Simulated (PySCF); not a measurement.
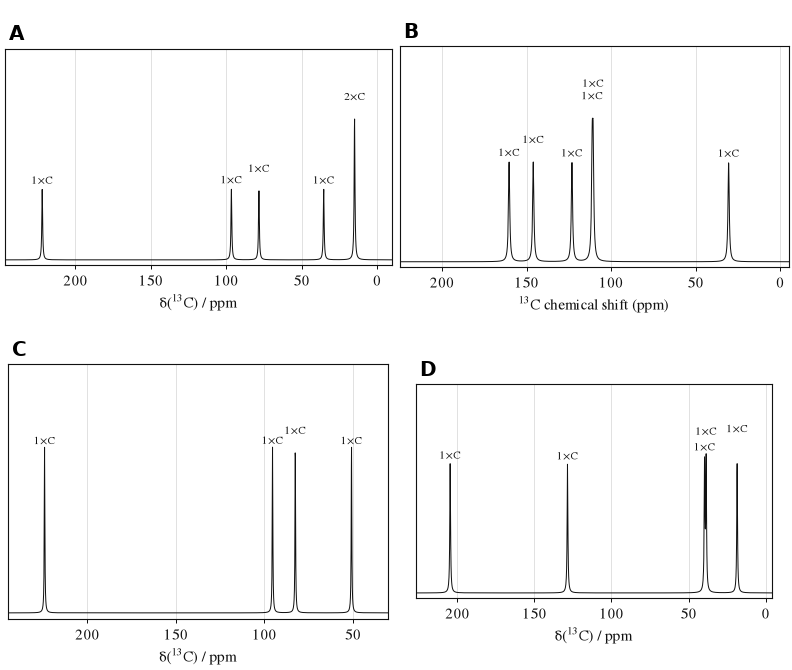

GIAO shifts, PBE0/pcSseg-1 (IEF-PCM chloroform) in PySCF, at a PBE0-D3(BJ)/def2-SVP geometry (no frequency check), against TMS for ¹³C computed at the same level. fully decoupled, line heights follow the number of nuclei, widths are arbitrary (no quadrupolar broadening); values of one conformer, averaged over nuclei that symmetry or rotation about single bonds exchange, these motions taken as fast; other conformers aren't averaged in.

Question: Assign the panels.
1. C₆H₁₁B, SMILES C=C=CCB(C)C
2. C₄H₅Cl, SMILES C=C=CCCl
3. C₆H₅F₃O₂, SMILES FC1=C(OC(F)F)CC=CO1
4. C₅H₇BCl₂, SMILES ClB(Cl)C=C1CCC1

Answer: A: 1 (222.0 (1 C), 96.6 (1 C), 78.3 (1 C), 35.3 (1 C), 14.9 (2 C) ppm)
B: 3 (160.3 (1 C), 146.0 (1 C), 123.1 (1 C), 111.1 (1 C), 110.6 (1 C), 30.4 (1 C) ppm)
C: 2 (224.2 (1 C), 95.4 (1 C), 82.5 (1 C), 50.8 (1 C) ppm)
D: 4 (204.7 (1 C), 128.5 (1 C), 39.6 (1 C), 38.6 (1 C), 18.4 (1 C) ppm)

Cost: 4 timed runs behind this (PBE0/pcSseg-1 NMR shielding; inputs of 10 to 18 atoms) needed 12 s to 1.7 min of wall time each, on one thread (processor not recorded).
